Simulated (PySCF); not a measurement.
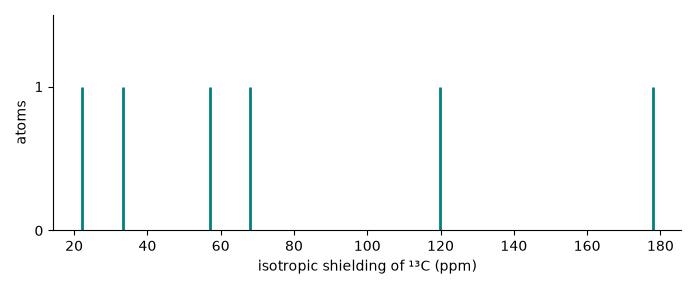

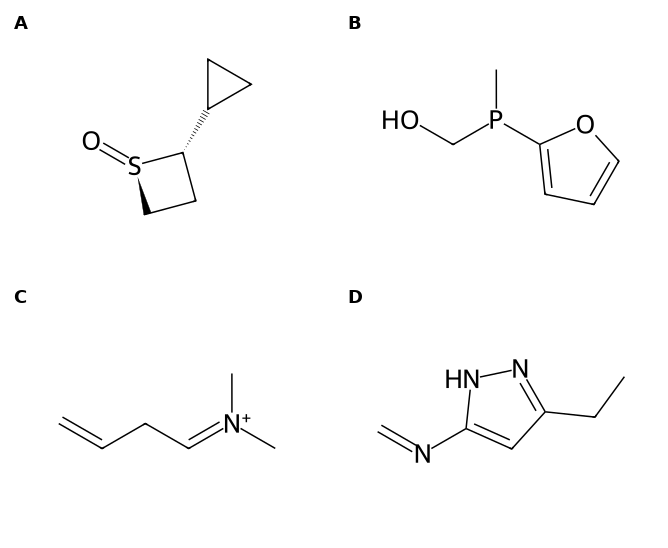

The sticks are computed shieldings of one of the molecules, for one fixed geometry (PBE0-D3(BJ)/def2-SVP) with near-equal lines merged to their mean. Low shielding means a high chemical shift. Method: GIAO PBE0/pcSseg-1 NMR shielding, non-relativistic, gas phase (PySCF 2.14.0).

Which molecule gives this pattern?

Answer. B, `CP(CO)c1ccco1`. Its 6 C atoms give lines at 22.1, 33.4, 57.0, 67.9, 120.0, 177.9 ppm.

Cost: 4 timed runs behind this (PBE0/pcSseg-1 NMR shielding; inputs of 18 to 19 atoms) needed 17 to 24 s of wall time each, on one thread of various AMD EPYC and Intel Xeon processors. The hosts were shared with other jobs.
